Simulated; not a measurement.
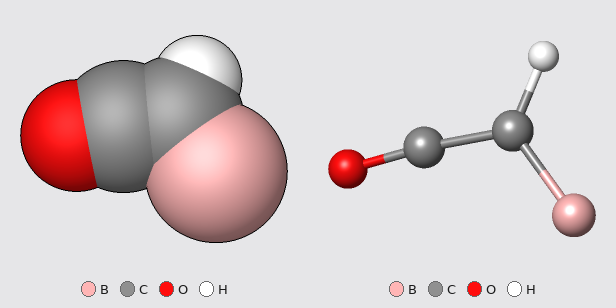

The same structure drawn twice, from different directions.

Identify the structure.

Formula C2HBO. The point group is Cs. All atoms lie on one plane. Coordination: 1 C trigonal planar; 1 C linear.

More results for the same structure follow; atom numbers are the same in all pictures, views and colours differ. The geometry was computed by an optimisation with PBE0-D4/def2-TZVP. No frequency run is at hand to confirm it as a minimum.

### Geometry

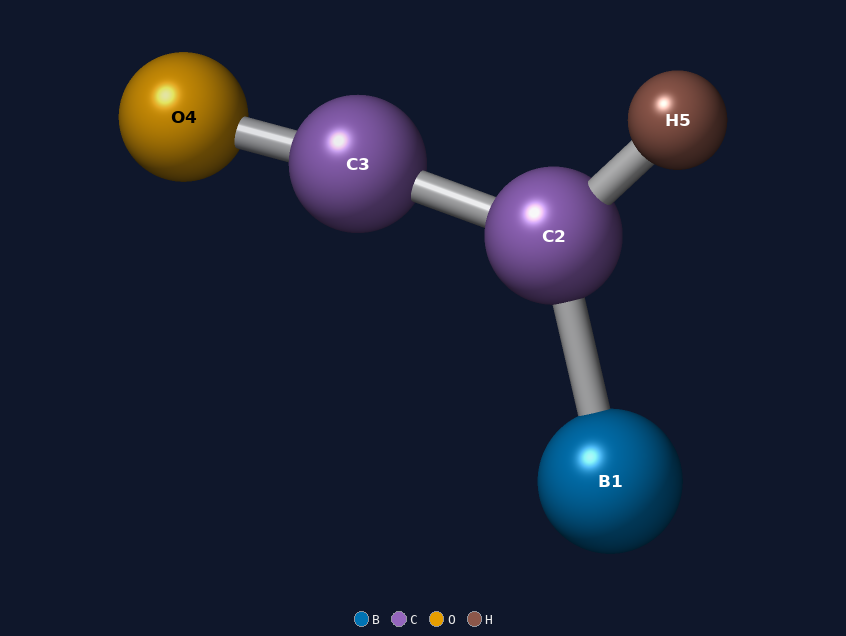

Atoms carry their numbers in the input. No frequency run is at hand to confirm it as a minimum.

Give the bond lengths.

```tsv
bond	length (Å)
B1–C2	1.523
C2–C3	1.317
C2–H5	1.085
C3–O4	1.147
```

### Charges

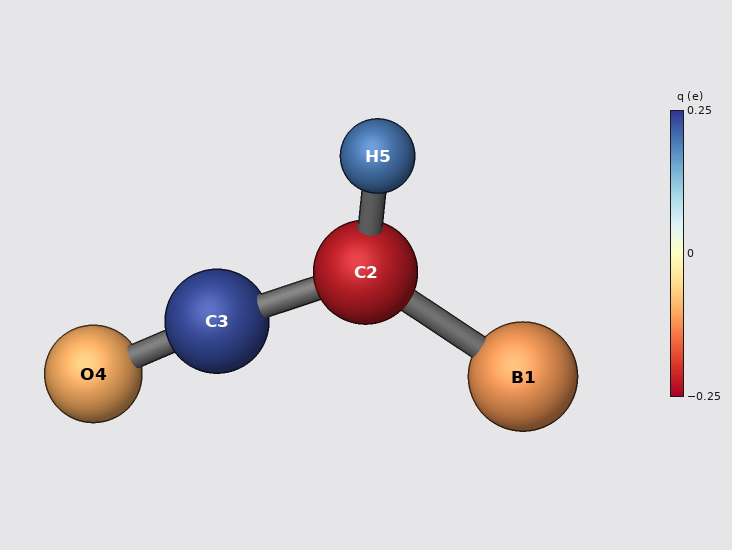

Atoms are coloured by their Mulliken charges. No frequency run is at hand to confirm it as a minimum. Properties computed with RKS PBE0-D4/def2-TZVP.

> Which atom carries the highest charge (most positive or least negative)?

C3 (0.23 e).

> And the lowest?

C2 (−0.22 e).

List the Mulliken charges.

| atom | value (e) |
| --- | --- |
| B1 | −0.11 |
| C2 | −0.22 |
| C3 | 0.23 |
| O4 | −0.10 |
| H5 | 0.19 |

### Dipole moment

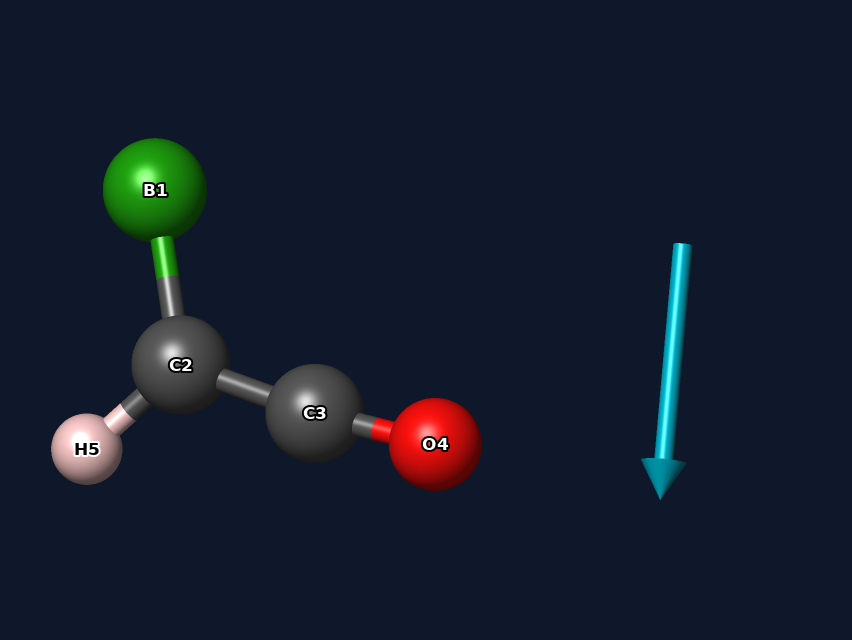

The arrow beside the molecule shows the direction of the dipole moment, from the negative to the positive end (its length means nothing). No frequency run is at hand to confirm it as a minimum. Level of theory: RKS PBE0-D4/def2-TZVP.

> Estimate the dipole moment.

2.86 D; it points from the side of B1 to the side of O4, H5 (the outermost atoms at the two ends).

### Electronic properties

No frequency run is at hand to confirm it as a minimum. Properties computed with RKS PBE0-D4/def2-TZVPP.

> What is the HOMO energy (Kohn–Sham orbital)?

−6.53 eV.

> What is the HOMO–LUMO gap?

4.24 eV.

Mulliken values depend strongly on the basis set and can even reverse the polarity of a bond.

Wall time of the runs with 5 atoms in the input: PBE0-D4/def2-TZVPP, 1.1 s; PBE0-D4/def2-TZVP, 10 s. They ran on 2 threads of Intel Xeon Platinum 8223CL. Launch command: `dft run in.yaml --threads 2 --pin off --events-out ev --progress --plain --max-ram 4352MiB`. This isn't a like-for-like benchmark. The hosts were shared, so the times are rough. The program was a development build.
